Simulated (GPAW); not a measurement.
# Deformation density of ZrCu

ZrCu in the cubic space group Pm3̄m; a = 3.273 Å. The map shows the electron density less that of free, spherical, neutral atoms set at the same places, in a plane through a Zr atom and its nearest Cu neighbour. It comes from a PBE density from GPAW (a 450 eV cutoff and 7 × 7 × 7 k-points). The geometry is the one relaxed with PBE. Orange marks more electrons than in the free atoms, purple fewer; grey discs hide the 0.65 Å about each nucleus in or near the plane. Values under −0.08 e/Å³, found near nuclei, share the last colour.

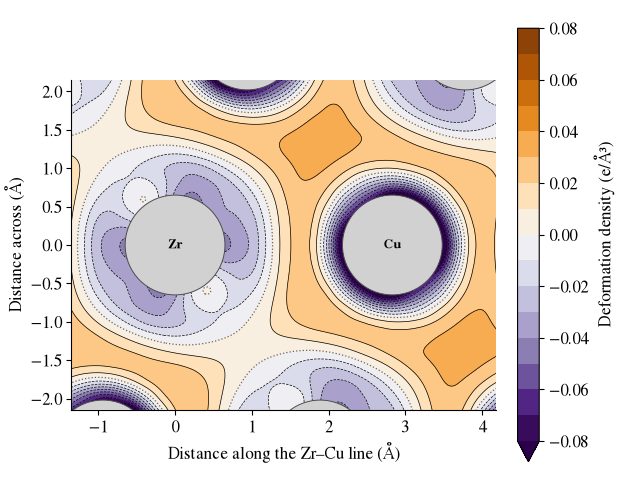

Zr and Cu are 2.83 Å apart. Along the line between them the deformation density peaks 1.11 Å from Cu, at 0.025 e/Å³; halfway it is 0.016 e/Å³. There is no strong ridge between the nuclei, as is usual for metals, whose bonding electrons are spread over the whole crystal. Counted over the region closer to an atom than to any other, the charges are Cu −0.08 e and Zr +0.08 e (positive where electrons were lost). In the whole cell, more than half an ångström from the nuclei, the deformation density runs from −0.193 to 0.035 e/Å³.

Unless a measurement is named, the values are calculated.

Cost of the run (GPAW, SCF and density, PBE, ZrCu, 2 atoms, k-mesh 7×7×7, cutoff 450 eV): 12 s of wall time on 4 MPI ranks of Arm Neoverse N1, shared host.
